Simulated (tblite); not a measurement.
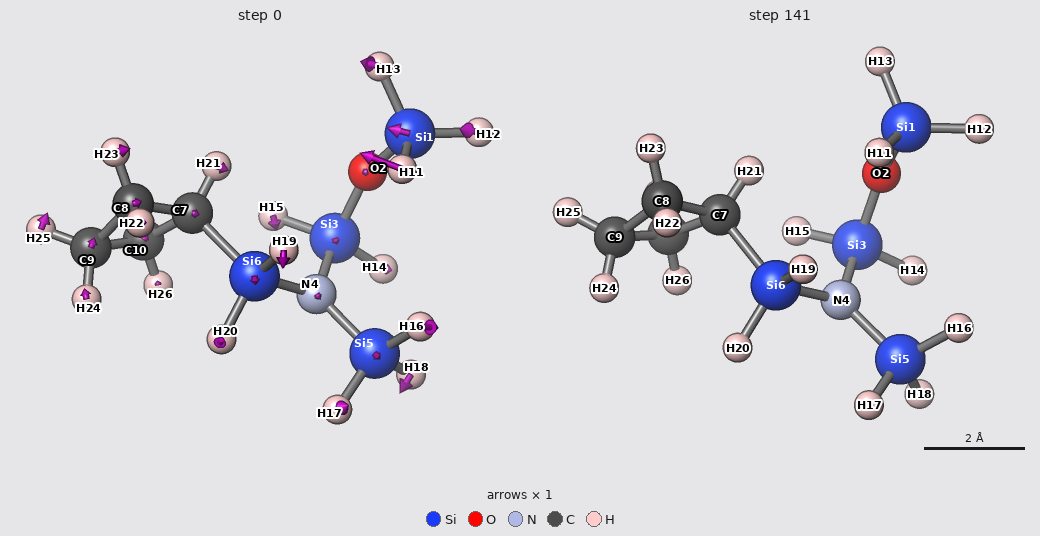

The structure of C₄H₁₇NOSi₄ before (left) and after (right) a relaxation, at one scale. The purple arrows give the displacements, at their true length.

The picture is a ball-and-stick view, seen face on.

Method: GFN2-xTB geometry optimisation, gas phase (tblite). 

Describe what moved and what it gained.

The largest move after the best rigid fit is that of an H atom, 0.92 Å. Largest moves by element: H 0.92 Å, Si 0.49 Å, C 0.23 Å, N 0.14 Å, O 0.13 Å. Near-neighbour distances that change, for instance: O–Si 1.601 → 1.620 Å, O–Si 1.636 → 1.619 Å, H–Si 1.477 → 1.462 Å, H–Si 1.457 → 1.471 Å. Bond angles that change, for instance: Si–N–Si 115.5° → 118.2°. After 141 geometry steps the energy has fallen by 3.52 kJ/mol.
